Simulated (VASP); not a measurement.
# GW-BSE spectrum of SiO2

Wanted: the lowest vertical excitons of SiO2 and its absorption. The cell has space group I-42d. The start is a cell from a database of measured crystal structures.

Method: LDA; plane waves and PAW (Si_GW, O_GW), in the first sound run; inputs show where later runs differ, in VASP 6.6.1.

## 1. Starting point

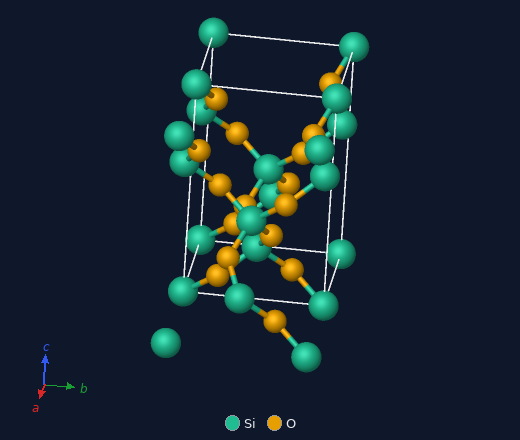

Start, viewed slightly off an axis; silicon teal, oxygen orange. 2×1×1 cells are drawn. This picture shows the conventional cell, with its axes. Bonds to atoms that aren't drawn are left out. Some periodic images of atoms are drawn too.

## 2. Ground state

The orbitals come from a self-consistent LDA run with a tight EDIFF and a narrow smearing. KPOINTS_OPT adds the bands along a path, which shows whether the mesh holds the band edges.

INCAR

```
SYSTEM = SiO2
PREC = Accurate
ENCUT = 440
EDIFF = 1E-08
NELM = 100
ISMEAR = 0
SIGMA = 0.01
LREAL = .FALSE.
ALGO = Normal
GGA = CA
NBANDS = 22
LORBIT = 11
LWAVE = .TRUE.
LCHARG = .FALSE.
KPAR = 8
```

POSCAR

```
SiO2
1.0
   -2.3740500000      2.3740500000      3.7440000000
    2.3740500000     -2.3740500000      3.7440000000
    2.3740500000      2.3740500000     -3.7440000000
Si O
2 4
Direct
    0.0000000000      0.0000000000      0.0000000000
    0.7500000000      0.2500000000      0.5000000000
    0.9983800000      0.6250000000      0.8733800000
    0.3750000000      0.2483800000      0.3733800000
    0.7516200000      0.1250000000      0.1266200000
    0.8750000000      0.0016200000      0.6266200000
```

KPOINTS

```
Automatic mesh
0
Gamma
6 6 6
0 0 0
```

KPOINTS_OPT

```
Line mode
12
Line-mode
Reciprocal
  0.00000000   0.00000000   0.00000000 GAMMA
  0.50000000  -0.50000000   0.00000000 X

  0.50000000  -0.50000000   0.00000000 X
  0.50000000  -0.50000000   0.20103795 Y

  0.50000000  -0.50000000   0.20103795 Y
  0.35051897  -0.35051897   0.35051897 S

  0.35051897  -0.35051897   0.35051897 S
  0.00000000   0.00000000   0.00000000 GAMMA

  0.00000000   0.00000000   0.00000000 GAMMA
  0.50000000   0.50000000  -0.50000000 Z

  0.50000000   0.50000000  -0.50000000 Z
  0.64948103   0.35051897  -0.35051897 S1

  0.64948103   0.35051897  -0.35051897 S1
  0.50000000   0.00000000   0.00000000 N

  0.50000000   0.00000000   0.00000000 N
  0.75000000  -0.25000000  -0.25000000 P

  0.75000000  -0.25000000  -0.25000000 P
  0.79896205   0.20103795  -0.50000000 Y1

  0.79896205   0.20103795  -0.50000000 Y1
  0.50000000   0.50000000  -0.50000000 Z

  0.50000000  -0.50000000   0.00000000 X
  0.75000000  -0.25000000  -0.25000000 P
```

Potentials, in the order of the species: Si_GW and O_GW (LDA family, release 64).

Run with:

```bash
$ mpirun -np 8 vasp_std
```

What it wrote:

```text
[banner, memory and clock lines left out]
running    8 mpi-ranks, on    1 nodes
 distrk:  each k-point on    1 cores,    8 groups
 distr:  one band on    1 cores,    1 groups

 POSCAR found type information on POSCAR SiO
 POSCAR found :  2 types and       6 ions
|                                                                             |
|           W    W    AA    RRRRR   N    N  II  N    N   GGGG   !!!           |
|           W    W   A  A   R    R  NN   N  II  NN   N  G    G  !!!           |
|           W    W  A    A  R    R  N N  N  II  N N  N  G       !!!           |
|           W WW W  AAAAAA  RRRRR   N  N N  II  N  N N  G  GGG   !            |
|           WW  WW  A    A  R   R   N   NN  II  N   NN  G    G                |
|           W    W  A    A  R    R  N    N  II  N    N   GGGG   !!!           |
|                                                                             |
|     For optimal performance we recommend to set                             |
|       NCORE = 2 up to number-of-cores-per-socket                            |
|     NCORE specifies how many cores store one orbital (NPAR=cpu/NCORE).      |
|     This setting can greatly improve the performance of VASP for DFT.       |
|     The default, NCORE=1 might be grossly inefficient on modern             |
|     multi-core architectures or massively parallel machines. Do your        |
|     Unfortunately you need to use the default for GW and RPA                |
|     calculations (for HF NCORE is supported but not extensively tested      |
|     yet).                                                                   |
|                                                                             |

 LDA part: xc-table for (Slater(with rela. corr.)+CA(PZ))
 , standard interpolation
 POSCAR, INCAR and KPOINTS ok, starting setup
 FFT: planning ... GRIDC
 FFT: planning ... GRID_SOFT
 FFT: planning ... GRID
 WAVECAR not read
 entering main loop
       N       E                     dE             d eps       ncg     rms          rms(c)
DAV:   1     0.242029037480E+03    0.24203E+03   -0.15579E+04  1544   0.129E+03
DAV:   2    -0.390215306247E+02   -0.28105E+03   -0.26355E+03  2036   0.490E+02
DAV:   3    -0.577600931919E+02   -0.18739E+02   -0.18569E+02  1832   0.115E+02
DAV:   4    -0.584615884557E+02   -0.70150E+00   -0.69974E+00  1976   0.285E+01
DAV:   5    -0.584840145657E+02   -0.22426E-01   -0.22420E-01  1912   0.432E+00    0.149E+01
DAV:   6    -0.521222702314E+02    0.63617E+01   -0.24583E+01  2168   0.515E+01    0.450E+00
DAV:   7    -0.519781982602E+02    0.14407E+00   -0.52269E-01  1702   0.528E+00    0.279E+00
DAV:   8    -0.518876533355E+02    0.90545E-01   -0.15188E-01  1696   0.605E+00    0.382E-01
DAV:   9    -0.518871224542E+02    0.53088E-03   -0.25620E-02  2360   0.177E+00    0.111E-01
DAV:  10    -0.518875565163E+02   -0.43406E-03   -0.12035E-03  2144   0.329E-01    0.349E-02
DAV:  11    -0.518875347880E+02    0.21728E-04   -0.15012E-04  2154   0.111E-01    0.122E-02
DAV:  12    -0.518875349468E+02   -0.15884E-06   -0.11998E-05  1816   0.334E-02    0.617E-03
DAV:  13    -0.518875351047E+02   -0.15787E-06   -0.23269E-06  2108   0.166E-02    0.201E-03
DAV:  14    -0.518875350812E+02    0.23536E-07   -0.13683E-07  1936   0.401E-03    0.971E-04
DAV:  15    -0.518875350619E+02    0.19308E-07   -0.10835E-07  2154   0.325E-03    0.141E-04
DAV:  16    -0.518875350624E+02   -0.57662E-09   -0.16917E-09  1176   0.375E-04
   1 F= -.51887535E+02 E0= -.51887535E+02  d E =-.697960E-14
 Start KPOINTS_OPT (optional k-point list driver)
k-point batch [1-30\132]
       N       E                     dE             ncg
DAV:   1     0.150608256137E+04   -0.19928E+05     1530
DAV:   2    -0.619558302013E+04   -0.77017E+04     2100
DAV:   3    -0.671155664557E+04   -0.51597E+03     1752
DAV:   4    -0.673690057363E+04   -0.25344E+02     2114
DAV:   5    -0.673758377394E+04   -0.68320E+00     1794
DAV:   6    -0.673763567513E+04   -0.51901E-01     2338
DAV:   7    -0.673763633152E+04   -0.65639E-03     1798
DAV:   8    -0.673763636359E+04   -0.32074E-04     2182
DAV:   9    -0.673763636431E+04   -0.71762E-06     1790
DAV:  10    -0.673763636435E+04   -0.41076E-07     1290
DAV:  11    -0.673763636436E+04   -0.88994E-08     1164
[...]
k-point batch [121-132\132]
       N       E                     dE             ncg
DAV:   1     0.160648969080E+05   -0.10522E+05      632
DAV:   2     0.130212559932E+05   -0.30436E+04      852
DAV:   3     0.128325437757E+05   -0.18871E+03      704
DAV:   4     0.128235453679E+05   -0.89984E+01      828
DAV:   5     0.128233061377E+05   -0.23923E+00      712
DAV:   6     0.128232883505E+05   -0.17787E-01      944
DAV:   7     0.128232880093E+05   -0.34121E-03      746
DAV:   8     0.128232879895E+05   -0.19748E-04      864
DAV:   9     0.128232879886E+05   -0.96503E-06      728
DAV:  10     0.128232879885E+05   -0.21117E-07      536
DAV:  11     0.128232879885E+05   -0.17080E-08      480
 writing wavefunctions
```

The job ended after 38 s (8 MPI ranks of Intel Xeon Platinum 8488C (Sapphire Rapids), shared host; peak memory 1.9 GiB; 4.9 min of CPU time).

The logs omit lines about the potential files and the build; timing stands in the text.

OUTCAR, selected parts (step 2):

```text
ion  position               nearest neighbor table
   1  0.000  0.000  0.000-   3 1.62   4 1.62   5 1.62   6 1.62   2 3.02   2 3.02   2 3.02   2 3.02

  LATTYP: Found a body centered tetragonal cell.
 ALAT       =     4.7481000000
 C/A-ratio  =     1.5770518734

 Subroutine GETGRP returns: Found  8 space group operations
 (whereof  4 operations were pure point group operations)

The static configuration has the point symmetry S_4 .
 The point group associated with its full space group is D_2d.

 Found     30 irreducible k-points:

   k-points           NKPTS =     30   k-points in BZ     NKDIM =     30   number of bands    NBANDS=     22

   dimension x,y,z NGX =    36 NGY =   36 NGZ =   36
   dimension x,y,z NGXF=    72 NGYF=   72 NGZF=   72

   ENCUT  =  440.0 eV  32.34 Ry    5.69 a.u.   8.60  8.60  8.60*2*pi/ulx,y,z

   NELECT =      32.0000    total number of electrons

 k-points in reciprocal lattice and weights: Automatic mesh
   0.00000000  0.00000000  0.00000000       0.005
   0.16666667  0.00000000  0.00000000       0.037
   0.33333333 -0.00000000  0.00000000       0.037
   0.50000000  0.00000000  0.00000000       0.019
   0.16666667  0.16666667  0.00000000       0.037
   0.33333333  0.16666667  0.00000000       0.074
   0.50000000  0.16666667  0.00000000       0.074
  -0.33333333  0.16666667 -0.00000000       0.074
  -0.16666667  0.16666667  0.00000000       0.019
[...]
-0.33333333 -0.33333333  0.33333333       0.009
   0.50000000  0.50000000  0.50000000       0.005

 average (electrostatic) potential at core
       1 -72.8486       2 -72.8486       3 -74.7070       4 -74.7070       5 -74.7070
       6 -74.7070

 E-fermi :  -0.4966

 k-point     1 :       0.0000    0.0000    0.0000
  band No.  band energies     occupation
    ...
     12      -1.9186      2.00000
     13      -1.8854      2.00000
     14      -1.5659      2.00000
     15      -0.5443      2.00000
     16      -0.5443      2.00000
     17       5.2782      0.00000
     18       7.8794      0.00000
     19      10.5267      0.00000
     20      10.5296      0.00000
     21      10.6179      0.00000
    ...

 k-point     2 :       0.1667    0.0000    0.0000
  band No.  band energies     occupation
    ...
     12      -1.9292      2.00000
     13      -1.8825      2.00000
     14      -1.4784      2.00000
     15      -0.5892      2.00000
     16      -0.5806      2.00000
     17       5.7339      0.00000
     18       8.1568      0.00000
     19       9.7589      0.00000
     20      10.1752      0.00000
     21      10.6431      0.00000
    ...

 k-point     3 :       0.3333   -0.0000    0.0000
  band No.  band energies     occupation
    ...
     12      -1.9813      2.00000
     13      -1.8569      2.00000
     14      -1.3306      2.00000
     15      -0.7069      2.00000
     16      -0.6820      2.00000
     17       6.7777      0.00000
     18       8.8152      0.00000
     19       9.0087      0.00000
     20       9.7316      0.00000
     21      10.3813      0.00000
    ...

  Total       -2.3694833     -2.3694833     -3.3754868      0.0000000      0.0000000      0.0000000
  in kB      -44.9768125    -44.9768125    -64.0724670      0.0000000      0.0000000      0.0000000
  external PRESSURE =     -51.3420307 kB  Pullay stress =       0.0000000 kB

  energy-cutoff  :      440.00
  volume of cell :       84.41
      direct lattice vectors                 reciprocal lattice vectors
    -2.374050000  2.374050000  3.744000000     0.000000000  0.210610560  0.133547009
     2.374050000 -2.374050000  3.744000000     0.210610560  0.000000000  0.133547009
     2.374050000  2.374050000 -3.744000000     0.210610560  0.210610560  0.000000000

 POSITION                                       TOTAL-FORCE (eV/Angst)
 -----------------------------------------------------------------------------------
      0.00000      0.00000      0.00000        -0.000000     -0.000000      0.000000
      0.00000      2.37405      1.87200         0.000000     -0.000000      0.000000
      1.18702      2.95987      2.80800         0.000000     -0.253364      0.000000
      0.58582      1.18702      0.93600        -0.253364     -0.000000      0.000000
     -1.18702      1.78823      2.80800         0.000000      0.253364      0.000000
     -0.58582      3.56107      0.93600         0.253364     -0.000000      0.000000
 -----------------------------------------------------------------------------------
    total drift:                                0.000003      0.000003      0.000004

  FREE ENERGIE OF THE ION-ELECTRON SYSTEM (eV)
  ---------------------------------------------------
  free  energy   TOTEN  =       -51.8875350624 eV

  energy  without entropy=      -51.8875350624  energy(sigma->0) =      -51.88753506

 total charge
# of ion       s       p       d       tot
------------------------------------------
    1        0.623   0.972   0.512   2.107
    2        0.623   0.972   0.512   2.107
    3        1.514   3.621   0.000   5.135
    4        1.514   3.621   0.000   5.135
    5        1.514   3.621   0.000   5.135
    6        1.514   3.621   0.000   5.135
--------------------------------------------------
tot          7.302  16.428   1.024  24.753

[... 3 further parts left out ...]
```

Numbers from this step:

```yaml
free_energy_toten: -51.8875 eV
fermi_energy: -0.4966 eV
pressure: -5.134 GPa
least_gap_on_mesh_and_path: 5.822 eV
least_direct_gap_on_mesh_and_path: 5.822 eV
```

The highest empty bands on the path are converged less tightly, to about 0.1 eV. Electronic bands along the path, in eV, zero at the valence-band top; v1 is the highest filled band, c1 the lowest empty one:

```
    point     v4     v3     v2     v1    c1    c2     c3     c4
        Γ  -1.34  -1.02   0.00   0.00  5.82  8.42  11.07  11.08
        X  -0.75  -0.75  -0.23  -0.23  9.24  9.24   9.92   9.92
        Y  -0.87  -0.87  -0.29  -0.29  9.23  9.23   9.76   9.76
        S  -1.17  -1.01  -0.40  -0.14  8.83  9.08   9.43   9.74
        Γ  -1.34  -1.02   0.00   0.00  5.82  8.42  11.07  11.09
        Z  -1.50  -1.50  -0.11  -0.11  8.79  8.79   9.46   9.46
       S1  -1.17  -1.01  -0.40  -0.14  8.83  9.08   9.43   9.74
        N  -1.28  -0.68  -0.28  -0.18  8.21  8.95   9.77   9.98
        P  -0.81  -0.81  -0.29  -0.29  9.22  9.22   9.69   9.69
       Y1  -0.87  -0.87  -0.29  -0.29  9.23  9.23   9.76   9.76
        Z  -1.50  -1.50  -0.11  -0.11  8.79  8.79   9.46   9.46
jump to X  -0.75  -0.75  -0.23  -0.23  9.24  9.24   9.92   9.92
        P  -0.81  -0.81  -0.29  -0.29  9.22  9.22   9.69   9.69
```

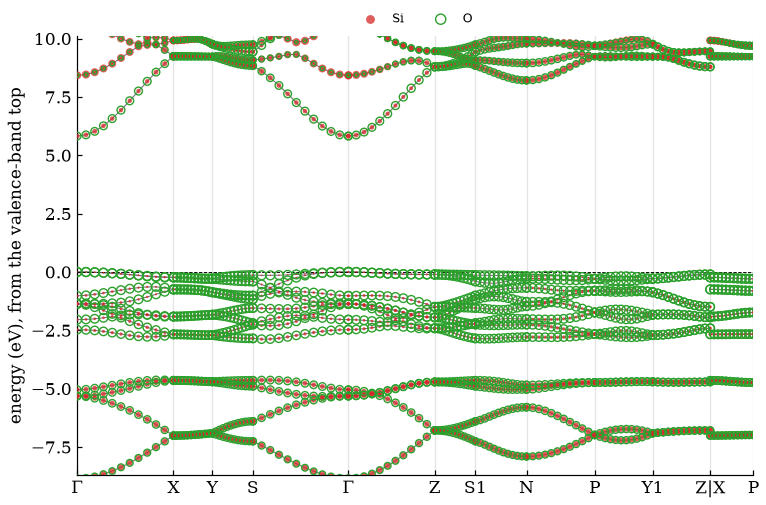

Electronic bands along the path; dots are coloured as in the legend, and their area grows with the weight.

The cell has a gap of 5.82 eV on mesh and path and a pressure of -5.1 GPa, which holds the misfit of the given cell and coordinates with this functional, and any error of cutoff, mesh and data sets. Forces of up to 0.25 eV/Å remain in these settings.

## 3. Empty bands

The next step needs empty bands that the ground-state run didn't converge, so the Hamiltonian is diagonalised exactly for NBANDS bands, in a single step. LOPTICS writes the k-derivatives of the orbitals (WAVEDER), which give the long-wavelength limit of the screening.

INCAR

```
SYSTEM = SiO2
PREC = Accurate
ENCUT = 440
ISMEAR = 0
SIGMA = 0.01
LREAL = .FALSE.
GGA = CA
NBANDS = 192
ALGO = Exact
NELM = 1
LWAVE = .TRUE.
LCHARG = .FALSE.
LOPTICS = .TRUE.
NEDOS = 1000
CSHIFT = 0.1
```

POSCAR is that of step 2.

KPOINTS is that of step 2.

Run with:

```bash
$ mpirun -np 8 vasp_std
```

What it wrote:

```text
[banner, memory and clock lines left out]
running    8 mpi-ranks, on    1 nodes
 distrk:  each k-point on    8 cores,    1 groups
 distr:  one band on    1 cores,    8 groups

 POSCAR found type information on POSCAR SiO
 POSCAR found :  2 types and       6 ions
 [... a notice as in an earlier step ...]

 LDA part: xc-table for (Slater(with rela. corr.)+CA(PZ))
 , standard interpolation
 found WAVECAR, reading the header
  number of bands has changed, file:    22 present:   192
  trying to continue reading WAVECAR, but it might fail
 POSCAR, INCAR and KPOINTS ok, starting setup
 FFT: planning ... GRIDC
 FFT: planning ... GRID_SOFT
 FFT: planning ... GRID
 reading WAVECAR
 random initialization beyond band           22
 the WAVECAR file was read successfully
 initial charge from wavefunction
 entering main loop
       N       E                     dE             d eps       ncg     rms          rms(c)
DIA:   1    -0.518875350629E+02   -0.51888E+02    0.00000E+00     0   0.000E+00
   1 F= -.51887535E+02 E0= -.51887535E+02  d E =-.156506E-69
 writing wavefunctions
 optical routines
 imaginary and real dielectric function
 recalculating local potential from charge density
 direction            1
 direction            2
 direction            3
```

Elapsed: 68 s, on 8 MPI ranks; peak memory 3.4 GiB.

Parts of OUTCAR (step 3):

```text
 Found     30 irreducible k-points:

   k-points           NKPTS =     30   k-points in BZ     NKDIM =     30   number of bands    NBANDS=    192

   NELECT =      32.0000    total number of electrons

 E-fermi :  -0.4215

 k-point     1 :       0.0000    0.0000    0.0000
  band No.  band energies     occupation
    ...
     12      -1.9187      2.00000
     13      -1.8854      2.00000
     14      -1.5659      2.00000
     15      -0.5443      2.00000
     16      -0.5443      2.00000
     17       5.2782      0.00000
     18       7.8794      0.00000
     19      10.5267      0.00000
     20      10.5267      0.00000
     21      10.6171      0.00000
    ...

 k-point     2 :       0.1667    0.0000    0.0000
  band No.  band energies     occupation
    ...
     12      -1.9292      2.00000
     13      -1.8825      2.00000
     14      -1.4784      2.00000
     15      -0.5892      2.00000
     16      -0.5806      2.00000
     17       5.7338      0.00000
     18       8.1568      0.00000
     19       9.7589      0.00000
     20      10.1752      0.00000
     21      10.6431      0.00000
    ...

  Total       -2.3690528     -2.3690528     -3.3750455      0.0000000      0.0000000      0.0000000
  in kB      -44.9686413    -44.9686413    -64.0640902      0.0000000      0.0000000      0.0000000
  external PRESSURE =     -51.3337909 kB  Pullay stress =       0.0000000 kB

 POSITION                                       TOTAL-FORCE (eV/Angst)
 -----------------------------------------------------------------------------------
      0.00000      0.00000      0.00000        -0.000000      0.000000     -0.000000
      0.00000      2.37405      1.87200        -0.000000     -0.000000     -0.000000
      1.18702      2.95987      2.80800         0.000000     -0.253367      0.000000
      0.58582      1.18702      0.93600        -0.253367      0.000000      0.000000
     -1.18702      1.78823      2.80800         0.000000      0.253367      0.000000
     -0.58582      3.56107      0.93600         0.253367      0.000000      0.000000
 -----------------------------------------------------------------------------------
    total drift:                                0.000003      0.000003      0.000004

  FREE ENERGIE OF THE ION-ELECTRON SYSTEM (eV)
  ---------------------------------------------------
  free  energy   TOTEN  =       -51.8875350629 eV

  energy  without entropy=      -51.8875350629  energy(sigma->0) =      -51.88753506

 plasma frequency squared (from intraband transitions) (eV^2)
  --------------------------------------------------------------------------------------
       0.000       0.000       0.000
       0.000       0.000       0.000
       0.000       0.000       0.000

[... 10 parts as in an earlier step ...]

[... 3 further parts left out ...]
```

WAVECAR now holds 192 bands for 32 electrons. Its independent-particle dielectric tensor has xx, yy, zz = 2.5, 2.5, 2.5 on this mesh, which isn't tested for convergence in mesh or bands and lacks local fields.

[end of part 1 of 4]

[Lines on the potential files, build, host, timing and source positions are cut from VASP's logs without a mark.]

[Logs are printed without paths, hosts, clocks, repeated set-up lines and the standing remarks that a program may print on its own settings, such as how far it seeks lower states.]

[Hosts, paths, dates, database ids (printed as entryN), source tags and the programs' standing remarks are cut or masked in the printed files.]

[Pressures printed for these runs are not shown converged in the cutoff: they can be off by several GPa and have the wrong sign.]

[In band tables of VASP the shares of atoms and orbitals are scaled to a sum of 1 inside the atoms' spheres.]
